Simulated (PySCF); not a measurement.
**C₄H₁₂OSi₂: geometry relaxation**

The run: geometry relaxation of C₄H₁₂OSi₂. Method and program: B3LYP-D3(BJ)/def2-SVP geometry optimisation from the GFN2-xTB point and Hessian, gas phase (PySCF 2.14.0).

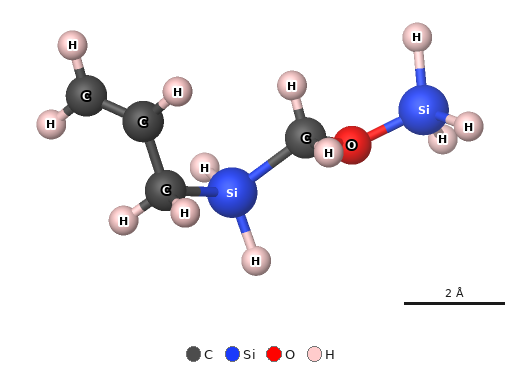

Figure 1. The input geometry (ball-and-stick view, seen at a tilt). Bond lengths as drawn: C–C 1.32 to 1.49 Å, C–H 1.08 to 1.10 Å, C–O 1.41 Å, C–Si 1.91 to 1.92 Å, H–Si 1.45 to 1.47 Å and O–Si 1.62 Å.

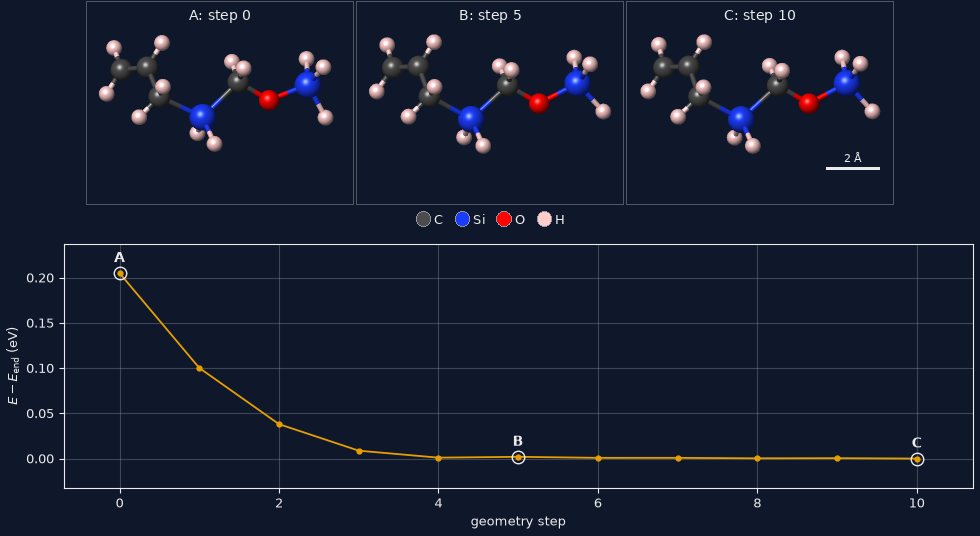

Figure 2. Frames of the relaxation (ball-and-stick view, seen at a tilt) above the curves, on which the letters mark them (steps are counted from 0).

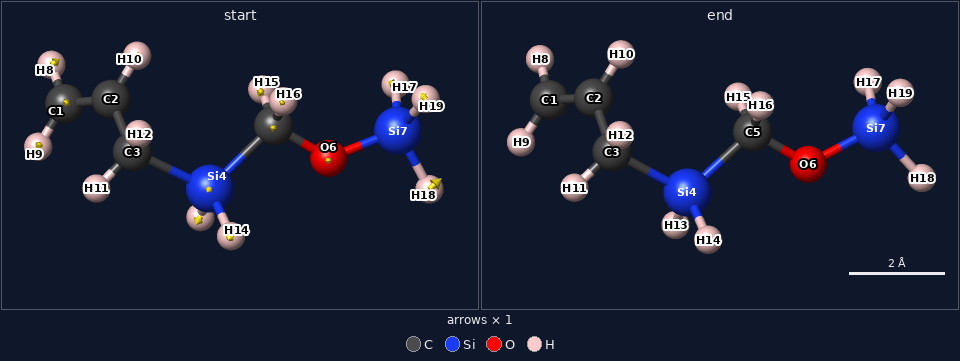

Figure 3. Before (left) and after (right) the relaxation, at one scale (ball-and-stick view, seen at a tilt). The yellow arrows give the displacements, at true length. Over 10 geometry steps the energy falls by 0.205 eV. The largest force component goes from 1.4 to 0.01 eV/Å. H18 moves most after the best rigid fit: 0.36 Å. By element the largest moves are H 0.36 Å, C 0.14 Å, O 0.13 Å, Si 0.12 Å. Among the contacts that change: O6–Si7 1.618 → 1.669 Å, Si7–H18 1.453 → 1.485 Å, Si7–H17 1.467 → 1.495 Å, Si4–H13 1.466 → 1.490 Å. Among the angles that change: O6–Si7–H18 99.1° → 106.6°, C5–O6–Si7 129.1° → 123.5°, H17–Si7–H18 113.9° → 110.3°. (Atoms are counted from 1 in the order of the input.)

The input and output of the run follow.

Input:
```
{"job": {"xc": "B3LYP", "basis": "def2-SVP", "kind": "refine"}, "charge": 0, "multiplicity": 1}
C     -2.950890     1.704490    -0.749734
C     -2.113768     1.253424     0.167360
C     -2.047633    -0.158797     0.632652
Si    -0.544007    -1.083991    -0.112432
C      1.075236    -0.163725     0.299879
O      2.107087    -0.955116    -0.249772
Si     3.702766    -0.685424    -0.262105
H     -2.953989     2.733430    -1.066347
H     -3.674728     1.057614    -1.217988
H     -1.396479     1.925502     0.621611
H     -2.957151    -0.685400     0.346663
H     -1.984411    -0.180267     1.721724
H     -0.671149    -1.153514    -1.570954
H     -0.468107    -2.430066     0.466536
H      1.113921     0.839287    -0.137238
H      1.241712    -0.047081     1.375975
H      4.024149     0.574998    -0.941022
H      4.129684    -1.868987    -0.987995
H      4.241508    -0.603072     1.100667
```

The first line tells a small driver script what to run in PySCF; the rest is the geometry in Å.

Launched with:
```bash
OMP_NUM_THREADS=1 python <driver script> task.json out
```

Log:
```
step      E/eV     max force
  0    -22138.05106   1.5115
  1    -22138.15585   1.0106
  2    -22138.21798   0.6130
  3    -22138.24732   0.2424
  4    -22138.25503   0.1200
  5    -22138.25411   0.0983
  6    -22138.25525   0.0800
  7    -22138.25524   0.1017
  8    -22138.25576   0.0382
  9    -22138.25559   0.0813
 10    -22138.25603   0.0141
```

Trajectory as extended XYZ (Å, eV, eV/Å), 11 frames, from step=0 to step=10:
```
19
Properties=species:S:1:pos:R:3:forces:R:3 step=0 energy=-22138.05106
C    -2.9509    1.7045   -0.7497   -0.2210   0.3150  -0.3080
C    -2.1138    1.2534    0.1674    0.2310  -0.4330   0.3510
C    -2.0476   -0.1588    0.6327    0.4230  -0.0420  -0.2960
Si   -0.5440   -1.0840   -0.1124   -0.1570   0.6900   0.5960
C     1.0752   -0.1637    0.2999    0.0170  -0.2850  -0.1840
O     2.1071   -0.9551   -0.2498   -1.4440  -0.4350  -0.1020
Si    3.7028   -0.6854   -0.2621    0.6060   0.0140  -0.0510
H    -2.9540    2.7334   -1.0663    0.0470   0.5990  -0.1690
H    -3.6747    1.0576   -1.2180   -0.4230  -0.4040  -0.2600
H    -1.3965    1.9255    0.6216    0.3230   0.4220   0.1580
H    -2.9572   -0.6854    0.3467   -0.3530  -0.3260  -0.0950
H    -1.9844   -0.1803    1.7217    0.1050  -0.1750   0.4420
H    -0.6711   -1.1535   -1.5710   -0.0590  -0.0450  -0.4370
H    -0.4681   -2.4301    0.4665    0.0620  -0.4400   0.1310
H     1.1139    0.8393   -0.1372   -0.2190   0.4380  -0.1210
H     1.2417   -0.0471    1.3760   -0.1850   0.0900   0.4730
H     4.0241    0.5750   -0.9410    0.2220   0.4320  -0.3110
H     4.1297   -1.8690   -0.9880    0.7240  -0.3870  -0.3000
H     4.2415   -0.6031    1.1007    0.3010  -0.0270   0.4830
19
Properties=species:S:1:pos:R:3:forces:R:3 step=1 energy=-22138.15585
C    -2.9365    1.7218   -0.7498   -0.1730   0.2300  -0.2350
C    -2.1093    1.2542    0.1741    0.1820  -0.2870   0.2610
C    -2.0550   -0.1615    0.6377    0.3030  -0.0420  -0.1810
Si   -0.5601   -1.0968   -0.1025   -0.1160   0.4920   0.3950
C     1.0675   -0.1819    0.2844    0.0020  -0.1790  -0.1140
O     2.0994   -0.9788   -0.2626   -0.9290  -0.3800  -0.1180
Si    3.7040   -0.6787   -0.2647    0.4270   0.0100  -0.0350
H    -2.9197    2.7568   -1.0621    0.0420   0.4230  -0.1180
H    -3.6698    1.0841   -1.2272   -0.3020  -0.2810  -0.1880
H    -1.3851    1.9242    0.6311    0.2270   0.2960   0.1130
H    -2.9688   -0.6877    0.3498   -0.2490  -0.2370  -0.0720
H    -1.9906   -0.1927    1.7304    0.0750  -0.1270   0.3100
H    -0.7068   -1.1832   -1.5655   -0.0360  -0.0360  -0.3060
H    -0.4824   -2.4474    0.4832    0.0420  -0.3110   0.1020
H     1.0932    0.8218   -0.1620   -0.1670   0.3020  -0.0870
H     1.2288   -0.0509    1.3639   -0.1390   0.0630   0.3300
H     4.0088    0.5903   -0.9527    0.1410   0.3040  -0.2240
H     4.2263   -1.8449   -0.9787    0.4690  -0.2210  -0.1740
H     4.2299   -0.5756    1.1105    0.2000  -0.0190   0.3410
19
Properties=species:S:1:pos:R:3:forces:R:3 step=2 energy=-22138.21798
C    -2.9197    1.7427   -0.7440   -0.1030   0.1490  -0.1440
C    -2.1023    1.2565    0.1858    0.1110  -0.1670   0.1490
C    -2.0584   -0.1646    0.6433    0.1920  -0.0240  -0.1140
Si   -0.5766   -1.1130   -0.1000   -0.0640   0.3030   0.2480
C     1.0617   -0.2064    0.2550   -0.0010  -0.1090  -0.0650
O     2.0953   -1.0174   -0.2795   -0.5620  -0.2350  -0.0690
Si    3.7036   -0.6665   -0.2596    0.2950  -0.0740  -0.0630
H    -2.8817    2.7844   -1.0487    0.0270   0.2500  -0.0680
H    -3.6624    1.1168   -1.2334   -0.1800  -0.1690  -0.1140
H    -1.3727    1.9233    0.6484    0.1440   0.1840   0.0720
H    -2.9772   -0.6892    0.3540   -0.1550  -0.1500  -0.0450
H    -1.9895   -0.2089    1.7389    0.0510  -0.0830   0.1890
H    -0.7425   -1.2222   -1.5662   -0.0270  -0.0270  -0.1860
H    -0.4988   -2.4632    0.5030    0.0220  -0.1970   0.0600
H     1.0774    0.7927   -0.2111   -0.1070   0.1780  -0.0570
H     1.2160   -0.0505    1.3363   -0.0930   0.0350   0.1940
H     3.9786    0.6097   -0.9633    0.0830   0.1830  -0.1370
H     4.3186   -1.8169   -0.9523    0.2540  -0.0400  -0.0490
H     4.2042   -0.5341    1.1310    0.1130  -0.0070   0.1990
19
Properties=species:S:1:pos:R:3:forces:R:3 step=3 energy=-22138.24732
C    -2.8908    1.7689   -0.7323   -0.0410   0.0730  -0.0650
C    -2.0829    1.2577    0.1985    0.0470  -0.0750   0.0540
C    -2.0583   -0.1706    0.6450    0.0990  -0.0160  -0.0560
Si   -0.5956   -1.1426   -0.1013   -0.0310   0.1700   0.1100
C     1.0485   -0.2347    0.2192    0.0080  -0.0430  -0.0140
O     2.0920   -1.0559   -0.2894   -0.2270  -0.0830  -0.0190
Si    3.7003   -0.6468   -0.2512    0.1630  -0.1310  -0.0730
H    -2.8311    2.8172   -1.0251    0.0140   0.1030  -0.0280
H    -3.6445    1.1586   -1.2340   -0.0750  -0.0740  -0.0470
H    -1.3445    1.9149    0.6693    0.0710   0.0860   0.0330
H    -2.9862   -0.6853    0.3545   -0.0770  -0.0730  -0.0200
H    -1.9841   -0.2301    1.7427    0.0250  -0.0420   0.0850
H    -0.7859   -1.2824   -1.5685   -0.0090  -0.0110  -0.0740
H    -0.5205   -2.4891    0.5236    0.0110  -0.0970   0.0310
H     1.0509    0.7550   -0.2758   -0.0600   0.0530  -0.0140
H     1.1907   -0.0436    1.3011   -0.0580   0.0080   0.0530
H     3.9388    0.6326   -0.9778    0.0370   0.0640  -0.0640
H     4.4029   -1.7801   -0.9132    0.0620   0.1000   0.0450
H     4.1739   -0.4705    1.1523    0.0390  -0.0120   0.0640
19
Properties=species:S:1:pos:R:3:forces:R:3 step=4 energy=-22138.25503
C    -2.8366    1.7808   -0.7578    0.0330  -0.0020   0.0330
C    -2.0584    1.2568    0.1970   -0.0310   0.0200  -0.0410
C    -2.0661   -0.1724    0.6523    0.0120   0.0050  -0.0270
Si   -0.6155   -1.1712   -0.0761   -0.0070   0.0220   0.0230
C     1.0295   -0.2686    0.2416   -0.0140  -0.0060  -0.0400
O     2.0805   -1.0672   -0.2877    0.0250  -0.0010  -0.0220
Si    3.6868   -0.6131   -0.2733   -0.0190  -0.0620  -0.1010
H    -2.7469    2.8297   -1.0554    0.0000  -0.0330   0.0130
H    -3.5935    1.1805   -1.2743    0.0100  -0.0010   0.0040
H    -1.3174    1.9076    0.6797    0.0030   0.0040  -0.0030
H    -3.0020   -0.6764    0.3572   -0.0010  -0.0060  -0.0010
H    -1.9980   -0.2341    1.7524    0.0020   0.0000   0.0160
H    -0.8024   -1.3305   -1.5454   -0.0020   0.0040  -0.0110
H    -0.5549   -2.5177    0.5635   -0.0030  -0.0100   0.0010
H     1.0087    0.7312   -0.2348   -0.0140   0.0240  -0.0100
H     1.1677   -0.0942    1.3264   -0.0080   0.0070   0.0630
H     3.8814    0.6893   -0.9852   -0.0120  -0.0260   0.0080
H     4.4288   -1.7001   -0.9673    0.0000   0.0530   0.0300
H     4.1820   -0.4573    1.1247    0.0270   0.0090   0.0650
19
Properties=species:S:1:pos:R:3:forces:R:3 step=5 energy=-22138.25411
C    -2.8815    1.7648   -0.7348   -0.0500   0.0010  -0.0470
C    -2.0668    1.2623    0.1969    0.0650  -0.0100   0.0730
C    -2.0437   -0.1617    0.6655   -0.0270  -0.0340   0.0350
Si   -0.6144   -1.1504   -0.1113    0.0130  -0.0340  -0.0180
C     1.0347   -0.2509    0.1904   -0.0070   0.0210   0.0150
O     2.0871   -1.0590   -0.3253   -0.0010   0.0170   0.0180
Si    3.7017   -0.6420   -0.2393    0.0010  -0.0160   0.0490
H    -2.8148    2.8093   -1.0452   -0.0010   0.0420  -0.0210
H    -3.6461    1.1482   -1.2184   -0.0110  -0.0010  -0.0090
H    -1.3169    1.9280    0.6458   -0.0100  -0.0190  -0.0010
H    -2.9856   -0.6794    0.4105    0.0320   0.0270   0.0090
H    -1.9327   -0.2143    1.7646   -0.0030   0.0020  -0.0490
H    -0.8353   -1.2860   -1.5807    0.0020   0.0050   0.0280
H    -0.5421   -2.5091    0.5034    0.0000   0.0130   0.0000
H     1.0111    0.7437   -0.3011    0.0250  -0.0330   0.0160
H     1.1643   -0.0590    1.2770    0.0160  -0.0170  -0.0460
H     3.9541    0.6486   -0.9449    0.0010   0.0600  -0.0090
H     4.4657   -1.7296   -0.9045   -0.0260  -0.0070   0.0390
H     4.1351   -0.4901    1.1887   -0.0190  -0.0180  -0.0800
19
Properties=species:S:1:pos:R:3:forces:R:3 step=6 energy=-22138.25525
C    -2.8499    1.7731   -0.7475   -0.0120  -0.0040  -0.0110
C    -2.0598    1.2599    0.2012    0.0130  -0.0070   0.0190
C    -2.0549   -0.1683    0.6590   -0.0090  -0.0050   0.0210
Si   -0.6172   -1.1591   -0.0986   -0.0020  -0.0150  -0.0030
C     1.0301   -0.2693    0.2316    0.0070  -0.0110   0.0320
O     2.0826   -1.0734   -0.2891    0.0160   0.0040   0.0190
Si    3.6902   -0.6237   -0.2646    0.0260   0.0240   0.0360
H    -2.7716    2.8199   -1.0501    0.0020   0.0180  -0.0070
H    -3.6052    1.1633   -1.2541   -0.0060   0.0000  -0.0040
H    -1.3181    1.9177    0.6734   -0.0010  -0.0050   0.0020
H    -2.9942   -0.6768    0.3816    0.0050   0.0080   0.0020
H    -1.9655   -0.2299    1.7586   -0.0030   0.0020  -0.0160
H    -0.8161   -1.2813   -1.5701   -0.0010  -0.0040  -0.0120
H    -0.5597   -2.5218    0.5070   -0.0010   0.0010   0.0060
H     1.0146    0.7325   -0.2416    0.0140   0.0100  -0.0100
H     1.1554   -0.0981    1.3213    0.0100  -0.0060  -0.0240
H     3.8875    0.6544   -1.0193    0.0110  -0.0350   0.0160
H     4.4532   -1.7295   -0.9017   -0.0250   0.0330   0.0020
H     4.1724   -0.4162    1.1406   -0.0430  -0.0080  -0.0670
19
Properties=species:S:1:pos:R:3:forces:R:3 step=7 energy=-22138.25524
C    -2.8215    1.7739   -0.7680    0.0540  -0.0180   0.0600
C    -2.0553    1.2562    0.2010   -0.0620   0.0240  -0.0770
C    -2.0667   -0.1719    0.6609    0.0100   0.0230  -0.0240
Si   -0.6188   -1.1730   -0.0669   -0.0020   0.0180  -0.0080
C     1.0252   -0.2648    0.2393   -0.0080   0.0070  -0.0480
O     2.0725   -1.0519   -0.3144   -0.0050  -0.0200  -0.0240
Si    3.6805   -0.6098   -0.2817   -0.0130  -0.0190  -0.0310
H    -2.7301    2.8214   -1.0708    0.0020  -0.0370   0.0180
H    -3.5694    1.1689   -1.2925    0.0160   0.0040   0.0110
H    -1.3216    1.9099    0.6908    0.0000   0.0060  -0.0050
H    -3.0028   -0.6749    0.3662   -0.0130  -0.0100  -0.0040
H    -1.9991   -0.2316    1.7608    0.0000   0.0030   0.0270
H    -0.8122   -1.3349   -1.5364    0.0020   0.0000   0.0110
H    -0.5556   -2.5183    0.5770    0.0020   0.0040  -0.0070
H     0.9934    0.7411   -0.2259   -0.0160  -0.0080   0.0080
H     1.1767   -0.1031    1.3248   -0.0050   0.0090   0.0460
H     3.8908    0.7030   -0.9651   -0.0100   0.0060  -0.0120
H     4.4256   -1.6832   -0.9859    0.0160  -0.0010  -0.0060
H     4.1622   -0.4836    1.1243    0.0310   0.0100   0.0640
19
Properties=species:S:1:pos:R:3:forces:R:3 step=8 energy=-22138.25576
C    -2.8455    1.7677   -0.7632   -0.0140   0.0170  -0.0230
C    -2.0571    1.2619    0.1905    0.0180  -0.0140   0.0280
C    -2.0556   -0.1612    0.6636    0.0030  -0.0050  -0.0110
Si   -0.6191   -1.1638   -0.0838   -0.0030  -0.0020   0.0120
C     1.0311   -0.2752    0.2394   -0.0010  -0.0080  -0.0150
O     2.0789   -1.0655   -0.3099    0.0290   0.0000  -0.0090
Si    3.6868   -0.6169   -0.2711   -0.0190  -0.0160  -0.0290
H    -2.7639    2.8114   -1.0766    0.0000   0.0050  -0.0020
H    -3.6024    1.1553   -1.2636   -0.0120  -0.0060  -0.0090
H    -1.3142    1.9226    0.6562    0.0070   0.0020   0.0050
H    -2.9959   -0.6700    0.3911    0.0000   0.0010   0.0000
H    -1.9674   -0.2104    1.7631    0.0010  -0.0030   0.0090
H    -0.8162   -1.3006   -1.5542   -0.0020   0.0000  -0.0090
H    -0.5659   -2.5201    0.5365   -0.0010  -0.0020   0.0010
H     1.0086    0.7340   -0.2171   -0.0010   0.0180  -0.0080
H     1.1723   -0.1222    1.3284    0.0020   0.0030   0.0230
H     3.8905    0.6939   -0.9624   -0.0070  -0.0060   0.0010
H     4.4452   -1.6883   -0.9675   -0.0110   0.0130   0.0100
H     4.1636   -0.4793    1.1380    0.0110   0.0030   0.0250
19
Properties=species:S:1:pos:R:3:forces:R:3 step=9 energy=-22138.25559
C    -2.8281    1.7766   -0.7466    0.0080  -0.0150   0.0150
C    -2.0532    1.2548    0.2116   -0.0150   0.0140  -0.0230
C    -2.0596   -0.1758    0.6623   -0.0100   0.0050   0.0220
Si   -0.6217   -1.1693   -0.0927    0.0060   0.0010  -0.0200
C     1.0231   -0.2636    0.2136    0.0060   0.0180   0.0500
O     2.0776   -1.0665   -0.3050    0.0020   0.0060   0.0220
Si    3.6846   -0.6167   -0.2635    0.0190   0.0050   0.0360
H    -2.7405    2.8253   -1.0431    0.0000  -0.0110   0.0030
H    -3.5798    1.1728   -1.2675    0.0170   0.0130   0.0130
H    -1.3146    1.9069    0.6973   -0.0120  -0.0080  -0.0070
H    -3.0001   -0.6774    0.3766    0.0060   0.0050   0.0020
H    -1.9771   -0.2433    1.7622   -0.0020   0.0040  -0.0240
H    -0.8306   -1.3130   -1.5623    0.0040   0.0000   0.0150
H    -0.5529   -2.5228    0.5319    0.0030  -0.0010   0.0020
H     0.9983    0.7333   -0.2725    0.0070  -0.0310   0.0110
H     1.1563   -0.0775    1.3013   -0.0040  -0.0120  -0.0620
H     3.8903    0.6632   -1.0093    0.0120  -0.0030   0.0060
H     4.4506   -1.7172   -0.9049   -0.0120   0.0230   0.0140
H     4.1511   -0.4163    1.1481   -0.0350  -0.0140  -0.0720
19
Properties=species:S:1:pos:R:3:forces:R:3 step=10 energy=-22138.25603
C    -2.8316    1.7710   -0.7608    0.0070  -0.0060   0.0090
C    -2.0554    1.2585    0.2007   -0.0080   0.0060  -0.0100
C    -2.0595   -0.1680    0.6639   -0.0020   0.0010   0.0030
Si   -0.6207   -1.1668   -0.0832    0.0000  -0.0030  -0.0030
C     1.0270   -0.2711    0.2340   -0.0010   0.0000   0.0030
O     2.0767   -1.0648   -0.3068    0.0100  -0.0010   0.0000
Si    3.6836   -0.6143   -0.2726   -0.0080   0.0000   0.0020
H    -2.7457    2.8169   -1.0665    0.0010  -0.0010   0.0010
H    -3.5826    1.1622   -1.2755    0.0020   0.0010   0.0010
H    -1.3178    1.9156    0.6803   -0.0010  -0.0010  -0.0010
H    -2.9991   -0.6731    0.3825    0.0000   0.0000   0.0000
H    -1.9772   -0.2257    1.7637   -0.0010   0.0010  -0.0020
H    -0.8205   -1.3073   -1.5534    0.0000   0.0000   0.0000
H    -0.5614   -2.5217    0.5399    0.0000   0.0000   0.0010
H     1.0027    0.7344   -0.2319    0.0010   0.0020  -0.0020
H     1.1665   -0.1079    1.3225    0.0010   0.0000   0.0000
H     3.8850    0.6851   -0.9848   -0.0010   0.0000   0.0000
H     4.4429   -1.6956   -0.9501    0.0010  -0.0010  -0.0010
H     4.1609   -0.4539    1.1356   -0.0020   0.0020   0.0000
```

Key numbers:

| quantity | value |
| --- | --- |
| outcome | converged |
| total energy | −813.565910 hartree |
| hardware | 1 CPU thread, shared host |
| wall time | 4.9 min |
| peak memory | 0.66 GiB |

Hardware: one thread of Intel Xeon Platinum 8259CL. The machine was shared with other jobs.
